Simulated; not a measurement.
# The potential across Ba/Mo(110)

A slab of Ba/Mo(110) between vacuum on both sides (PBE, 6 × 6 k-points in the plane). The curve is the electrostatic potential energy of an electron, averaged over planes parallel to the surface; zero is the Fermi level.

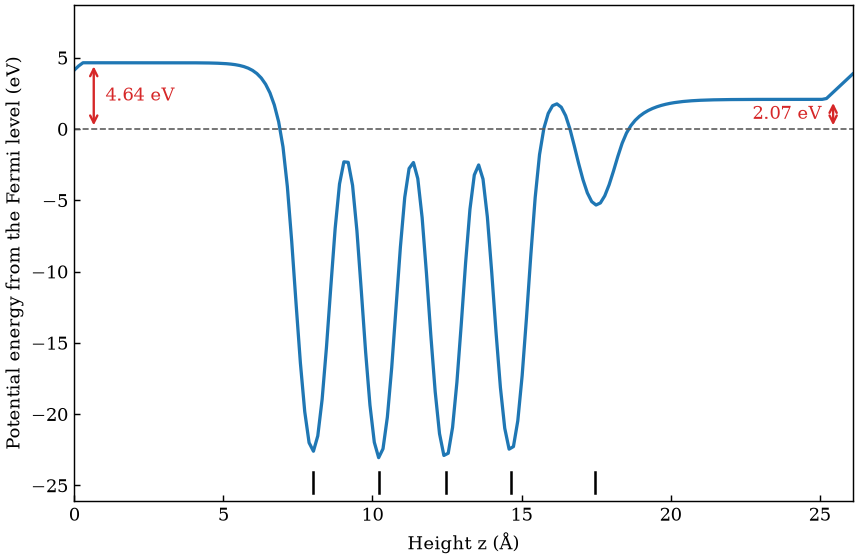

Away from the slab the potential is flat, and its height above the Fermi level is the work function: 2.07 eV on the upper face and 4.64 eV on the lower one. The difference of 2.57 eV is the step that the slab's dipole makes between its two sides. The kink at the cell's edge is the counter-step of the dipole correction. The ticks at the foot mark the five atomic layers, the adsorbate among them, 9.5 Å from the first to the last. There is one Ba atom to 28.1 Å² of surface. Ba sits on the upper face alone. The lower face is bare. Near the atoms the curve depends on how their cores are smoothed; only its flat parts count here. With so few layers the work function can still change by about a tenth of an eV as the slab grows.

Values given without a source come from calculations.

The run (SCF, PBE, BaMo16, 17 atoms, k-mesh 6×6×1, cutoff 420 eV) took 1.8 min on 4 threads of Arm Neoverse V1, shared host.
